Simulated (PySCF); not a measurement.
**C$_{6}$H$_{9}$BGe: density, localisation and related maps**

Input file:

```
{"job": {"kind": "uv", "xc": "PBE0", "basis": "def2-SVPD", "nstates": 8, "ntriplets": 3}, "charge": 0, "multiplicity": 1}
B      0.071562    -1.283412     1.259843
C     -1.147025    -0.551858     0.601110
C     -1.571683    -0.855176    -0.809413
C     -1.450247     0.401006    -1.226110
C     -0.997389     0.926466     0.105454
Ge     0.851680     1.625754     0.091361
C      2.003818     0.191819    -0.377002
C      2.695431    -0.741856    -0.688800
H      0.342537    -2.377955     0.954160
H      0.636968    -0.766294     2.144772
H     -1.985648    -0.643696     1.304579
H     -1.852704    -1.780847    -1.279261
H     -1.593608     0.899716    -2.169719
H     -1.684974     1.634147     0.574661
H      1.317493     2.182904     1.410052
H      1.042044     2.701215    -0.946801
H      3.314748    -1.549901    -0.958795
```

Command:

```sh
OMP_NUM_THREADS=1 python probes_run.py task.json out
```

Geometry: GFN2-xTB.

Computed with PBE0/def2-SVPD, SCF density, gas phase (PySCF).

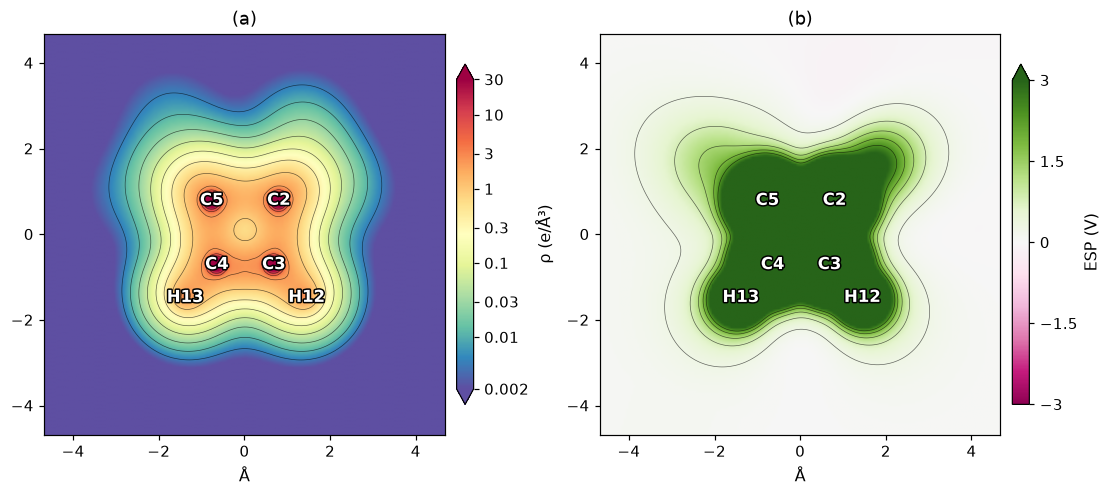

Figure 1. (a) electron density; (b) electrostatic potential on the plane of atoms C4, C3 and H12.

> What does the map show?

The plane passes through C and H nuclei.
C–H (1.08 Å): the density is about 2 e/Å³ at the midpoint.
C–C (1.33 Å): the density is about 2.3 e/Å³ at the midpoint.
The potential has no marked negative region in this plane.

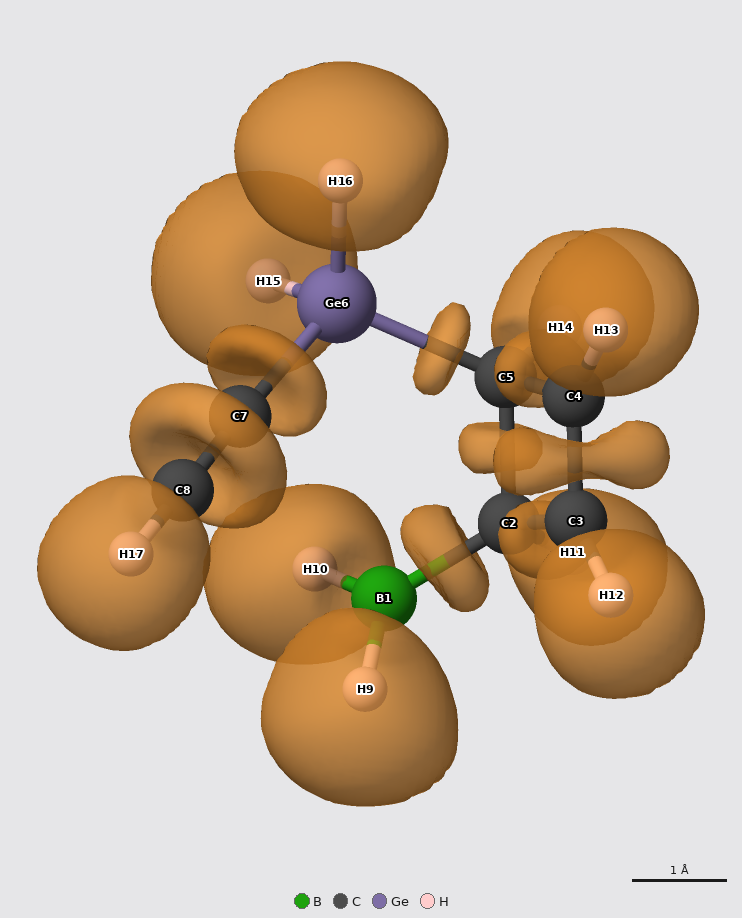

Figure 2. Isosurface of the electron localisation function at 0.8 (orange), seen at a tilt. Core shells and regions of very low density are left out.

> What do the ELF domains correspond to?

The surface consists of one region between bonded B–C atoms (shared pairs), five regions between bonded C–C atoms (shared pairs), nine regions around hydrogen nuclei and two lobes of the valence shell of C pointing towards Ge (polar bonds). Along the contacts the grid gives the following. C–C (1.20 Å): the ELF peaks at about 0.85 between the atoms (a short, multiple covalent bond). C–B (1.57 Å): the ELF peaks at about 1 between the atoms, as expected for a covalent bond.

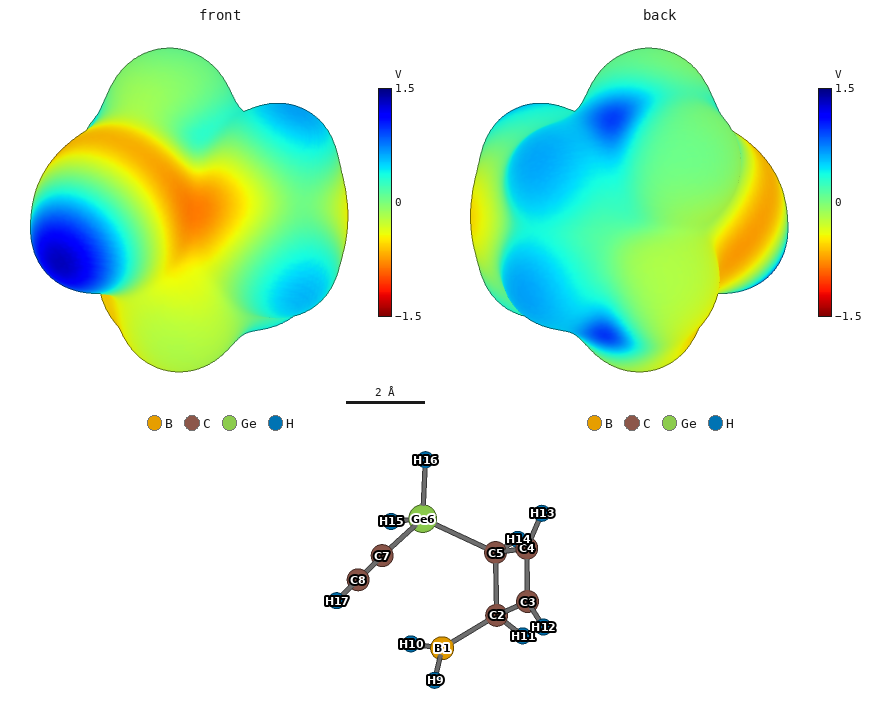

Figure 3. The electrostatic potential painted on the density surface at 0.001 e/bohr³, seen from the front and from behind; red is negative and blue positive. The bare structure is drawn below in the same view.

> Describe the electrostatic potential map.

The most negative region (about −0.8 V, or −18 kcal/mol for a unit charge) lies over C3, C4, C7 and C8, the most positive (about +1.3 V, or +30 kcal/mol for a unit charge) over H17.

> How polar is the molecule by this calculation?

Its dipole moment is 0.79 D.

Run time: the TDDFT PBE0/def2-SVPD run behind this (17 atoms in its input) needed 87 s of wall time on one thread of Arm Neoverse V1, with a peak memory of 0.98 GiB. The host was shared with other jobs, which can slow a run.
